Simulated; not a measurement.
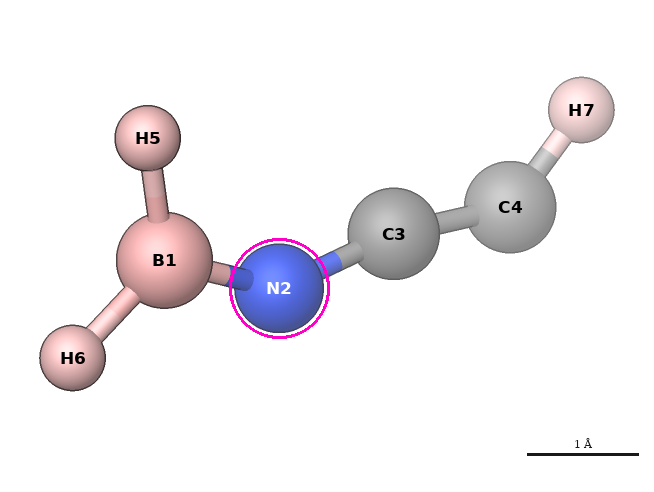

Orthographic view. Depth is shown by fading: the farther an atom, the more it takes the colour of the background. Charge −1, singlet. The geometry was computed by an optimisation with PBE-D4/def2-SVPD. No frequency run is at hand to confirm it as a minimum.

> Name the neighbours of the circled atom.

The circled atom is N2; it is bonded to B1, C3.

> Of B1 and N2, which is nearer the viewer?

B1; the bond to N2 points away from the viewer, so it looks shorter than its 1.38 Å.

> What is the shortest path along bonds from the circled atom to H7?

N2–C3–C4–H7, 3 bonds; through space the two are 3.45 Å apart.

> Which two atoms are farthest apart in space?

H6 and H7, 5.69 Å.

Run time: the calculation behind this (7 atoms in its input) needed 24 s on 2 threads of Arm Neoverse V1. The host was shared with other jobs. The program was a development build.
